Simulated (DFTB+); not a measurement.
# Energy and gradient calculation of CH₆AlBTe

System: CH₆AlBTe, SMILES CB[Te][AlH2].
Method: GFN1-xTB, R-SCC, dispersion built in (DFTB+ 25.1).

The geometry comes from this level: GFN2-xTB.

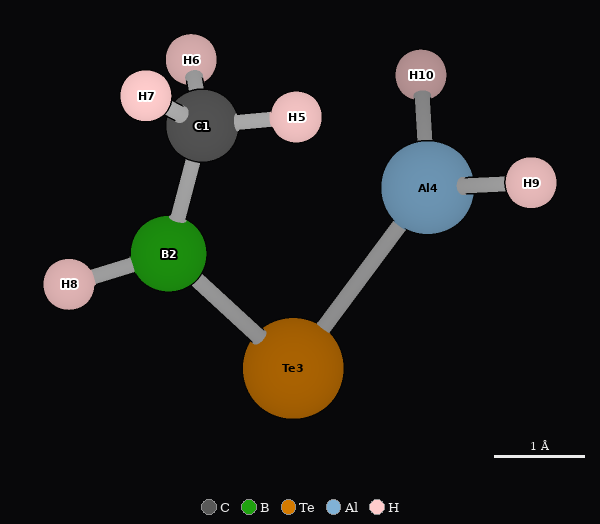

Figure 1. The input geometry (ball-and-stick view, seen at a tilt; atoms are numbered from 1 in the order of the input). Sticks mark near contacts.

### Input file (dftb_in.hsd)
```
# GFN1-XTB energy and gradient
Geometry = GenFormat {
  <<< "mol.gen"
}
Hamiltonian = xTB {
  Method = "GFN1-xTB"
  SCCTolerance = 0.0001
}
Analysis {
  PrintForces = Yes
}
Options {
  WriteResultsTag = Yes
}
ParserOptions {
  ParserVersion = 14
}
```

### File mol.gen
```
10 C
C B Te Al H
   1  1     -1.101680     -0.047100     -0.206620
   2  2     -0.265860     -1.340470     -0.553880
   3  3      1.803880     -1.537340     -0.134030
   4  4      1.467710      0.859350      0.642650
   5  5     -0.737260      0.506480      0.679170
   6  5     -1.035060      0.657270     -1.043240
   7  5     -2.163670     -0.236550     -0.050390
   8  5     -0.813960     -2.210680     -1.108450
   9  5      1.471620      1.303640      2.129930
  10  5      1.374280      2.045400     -0.355130
```

Hardware: 1 thread of AMD EPYC (Zen 3), 32 GiB of memory available, shared host.

Command:
```bash
dftb+ > output.log
```

### Log
```
|  DFTB+ development version (commit: a23bfb2)

Reading input file 'dftb_in.hsd'
Parser version: 14

--------------------------------------------------------------------------------

Processed input in HSD format written to 'dftb_pin.hsd'

Starting initialization...
--------------------------------------------------------------------------------
OpenMP threads:              1
Chosen random seed:          641844146
Current stacksize:           unlimited
Mode:                        Static calculation
Self consistent charges:     Yes
SCC-tolerance:                 0.100000E-03
Max. scc iterations:                    100
Shell resolved Hubbard:      Yes
Spin polarisation:           No
Nr. of up electrons:            11.000000
Nr. of down electrons:          11.000000
Periodic boundaries:         No
Electronic solver:           Relatively robust
Mixer:                       Broyden mixer
Mixing parameter:                  0.200000
Nr. of chrg. vec. in memory:            100
Max. SCC-cycles:                        100
tblite library version:      0.3.0
-> parametrization:          GFN1-xTB
-> repulsion:                Yes
-> dispersion:               Yes
-> halogen bonding:          Yes
-> electrostatics:           Yes
   -> isotropic:             Yes
   -> anisotropic:           No
   -> third-order:           Yes
Electronic temperature:              0.950045E-03 H      0.258520E-01 eV
Initial charges:             Set automatically (system chrg:   0.000E+00)
Included shells:             C:  s, p
                             B:  s, p
                            Te:  s, p, d
                            Al:  s, p, d
                             H:  s, s2
Extra options:
                             Mulliken analysis
                             Force calculation
Force type                   original

--------------------------------------------------------------------------------

***  Geometry step: 0

 iSCC Total electronic   Diff electronic      SCC error
    1   -0.11958812E+02    0.00000000E+00    0.11309827E+01
    2   -0.11963627E+02   -0.11958812E+02    0.90098892E+00
    3   -0.11964116E+02   -0.48141854E-02    0.17519465E+00
    4   -0.11966446E+02   -0.48925181E-03    0.89145090E-01
    5   -0.11967249E+02   -0.23303934E-02    0.19839792E-01
    6   -0.11967335E+02   -0.80252450E-03    0.36994078E-02
    7   -0.11967338E+02   -0.86627554E-04    0.35970582E-02
    8   -0.11967339E+02   -0.26171771E-05    0.15183698E-02
    9   -0.11967340E+02   -0.14144319E-05    0.24441029E-03
   10   -0.11967340E+02   -0.38434761E-06    0.16920542E-03
   11   -0.11967340E+02   -0.39428265E-08    0.47804001E-04

Total Energy:                      -11.8648596737 H         -322.8593 eV
Extrapolated to 0K:                -11.8648596737 H         -322.8593 eV
Total Mermin free energy:          -11.8648596737 H         -322.8593 eV
Force related energy:              -11.8648596737 H         -322.8593 eV

--------------------------------------------------------------------------------
--------------------------------------------------------------------------------
SCC                                    +       0.01 ( 63.1%)       0.03 ( 75.8%)
--------------------------------------------------------------------------------
Missing                                +       0.01 ( 36.9%)       0.01 ( 24.2%)
Total                                  =       0.02 (100.0%)       0.03 (100.0%)
--------------------------------------------------------------------------------
```

### File detailed.out
```
Fermi distribution function

Calculation with static geometry

********************************************************************************
 iSCC Total electronic   Diff electronic      SCC error
   11   -0.11967340E+02   -0.39428265E-08    0.47804001E-04
********************************************************************************

 Total charge:    -0.00000000

 Atomic gross charges (e)
 Atom           Charge
    1      -0.15456452
    2       0.15758861
    3      -0.00939268
    4       0.22384862
    5       0.05336838
    6       0.06120470
    7       0.04427848
    8      -0.08956620
    9      -0.14026739
   10      -0.14649799

Nr. of electrons (up):     22.00000000
Atom populations (up)
 Atom       Population
    1       4.15456452
    2       2.84241139
    3       6.00939268
    4       2.77615138
    5       0.94663162
    6       0.93879530
    7       0.95572152
    8       1.08956620
    9       1.14026739
   10       1.14649799

l-shell populations (up)
 Atom Sh.   l       Population
    1   1   0       1.03983403
    1   2   1       3.11473049
    2   1   0       1.03502895
    2   2   1       1.80738245
    3   1   0       1.93540853
    3   2   1       4.13753359
    3   3   2      -0.06354943
    4   1   0       1.28373637
    4   2   1       1.13697997
    4   3   2       0.35543503
    5   1   0       0.93057021
    5   2   0       0.01606141
    6   1   0       0.92649084
    6   2   0       0.01230446
    7   1   0       0.94294744
    7   2   0       0.01277408
    8   1   0       1.08342489
    8   2   0       0.00614131
    9   1   0       1.13984060
    9   2   0       0.00042679
   10   1   0       1.14626868
   10   2   0       0.00022932

Orbital populations (up)
 Atom Sh.   l   m       Population  Label
    1   1   0   0       1.03983403  s
    1   2   1  -1       1.06188972  p_y
    1   2   1   0       1.00432431  p_z
    1   2   1   1       1.04851646  p_x
    2   1   0   0       1.03502895  s
    2   2   1  -1       0.71972015  p_y
    2   2   1   0       0.41421972  p_z
    2   2   1   1       0.67344258  p_x
    3   1   0   0       1.93540853  s
    3   2   1  -1       1.39262582  p_y
    3   2   1   0       1.53562712  p_z
    3   2   1   1       1.20928064  p_x
    3   3   2  -2      -0.00629623  d_xy
    3   3   2  -1      -0.00745181  d_yz
    3   3   2   0      -0.01051120  d_z2
    3   3   2   1      -0.02407267  d_xz
    3   3   2   2      -0.01521752  d_x2-y2
    4   1   0   0       1.28373637  s
    4   2   1  -1       0.43953285  p_y
    4   2   1   0       0.58009941  p_z
    4   2   1   1       0.11734770  p_x
    4   3   2  -2       0.07314046  d_xy
    4   3   2  -1       0.03082563  d_yz
    4   3   2   0       0.14487553  d_z2
    4   3   2   1       0.05445953  d_xz
    4   3   2   2       0.05213389  d_x2-y2
    5   1   0   0       0.93057021  s
    5   2   0   0       0.01606141  s2
    6   1   0   0       0.92649084  s
    6   2   0   0       0.01230446  s2
    7   1   0   0       0.94294744  s
    7   2   0   0       0.01277408  s2
    8   1   0   0       1.08342489  s
    8   2   0   0       0.00614131  s2
    9   1   0   0       1.13984060  s
    9   2   0   0       0.00042679  s2
   10   1   0   0       1.14626868  s
   10   2   0   0       0.00022932  s2

Fermi level:                        -0.3286199410 H           -8.9422 eV
Band energy:                       -12.0487280403 H         -327.8626 eV
TS:                                  0.0000000000 H            0.0000 eV
Band free energy (E-TS):           -12.0487280403 H         -327.8626 eV
Extrapolated E(0K):                -12.0487280403 H         -327.8626 eV
Input / Output electrons (q):     22.0000000000     22.0000000000

Energy H0:                         -11.9735810046 H         -325.8177 eV
Energy SCC:                          0.0062411769 H            0.1698 eV
Total Electronic energy:           -11.9673398277 H         -325.6479 eV
Repulsive energy:                    0.1062790299 H            2.8920 eV
Halogen correction energy:           0.0000000000 H            0.0000 eV
Total energy:                      -11.8648596737 H         -322.8593 eV
Extrapolated to 0:                 -11.8648596737 H         -322.8593 eV
Total Mermin free energy:          -11.8648596737 H         -322.8593 eV
Force related energy:              -11.8648596737 H         -322.8593 eV

Non-constrained calculation

SCC converged

Total Forces
    1      0.001010543390      0.002287123149      0.001651447003
    2     -0.003574123935      0.004570862973      0.001730382408
    3      0.001577329266      0.017975255294      0.006786051723
    4      0.006508775798     -0.011082731636     -0.003788572155
    5      0.002321735692     -0.001880270695     -0.000153085878
    6     -0.000118303478     -0.000022913017     -0.002049547908
    7     -0.000398901855     -0.001701107462      0.000002378607
    8     -0.005636842629     -0.007294124584     -0.004175478672
    9     -0.001685139795     -0.001785970391      0.001019355843
   10     -0.000005072453     -0.001066123631     -0.001022930969

Maximal derivative component:        0.179753E-01 au

Dipole moment:   -0.35576108    0.24695696    0.06841915 au
Dipole moment:   -0.90425455    0.62770203    0.17390414 Debye
```

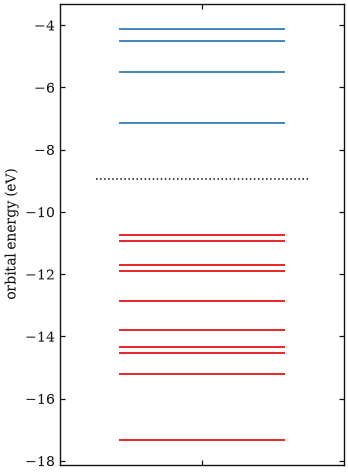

Figure 2. Orbital energies near the frontier; the dotted line parts filled from empty levels, and levels within 0.02 eV of each other stand side by side. Highest filled −10.73 eV, lowest empty −7.15 eV, 3.58 eV apart.

### Results in brief

```tsv
quantity	value
outcome	converged
Mermin free energy	−11.864860 hartree
basis functions	38
largest force	0.991 eV/Å
HOMO	−10.73 eV
LUMO	−7.15 eV
dipole moment	1.11 D
peak memory	0.069 GiB
```

### Notes

Settings noted for this run: scf_conv.

Time and hardware: the DFTB+ run behind this (10 atoms in its input) took 0.08 s of wall time on one thread of AMD EPYC 7R43 (Zen 3). The machine was shared with other jobs.
